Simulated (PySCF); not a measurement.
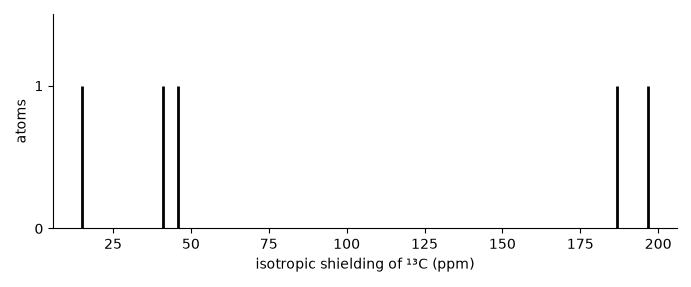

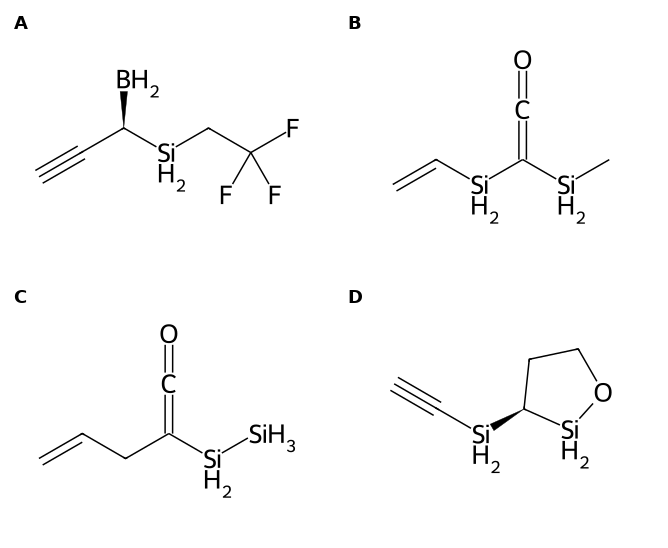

The sticks are computed shieldings of one of the molecules, for one fixed geometry (GFN2-xTB) with near-equal lines merged to their mean. Low shielding means a high chemical shift. Method: GIAO PBE0/pcSseg-1 NMR shielding, non-relativistic, gas phase (PySCF 2.14.0).

**Match the spectrum to a structure.**

B, `C=C[SiH2]C(=C=O)[SiH2]C`. Its 5 C atoms give lines at 14.9, 41.2, 45.8, 186.6, 196.8 ppm.

The geometry is semi-empirical. Around B, Si such bond lengths and angles can be off by a tenth of an ångström or more and by several degrees, and values that hang on the shape move with them.

Timing: 4 timed runs behind this (PBE0/pcSseg-1 NMR shielding; inputs of 18 atoms) needed 64 to 81 s of wall time each, on one thread of Arm Neoverse N1. The hosts were shared with other jobs.
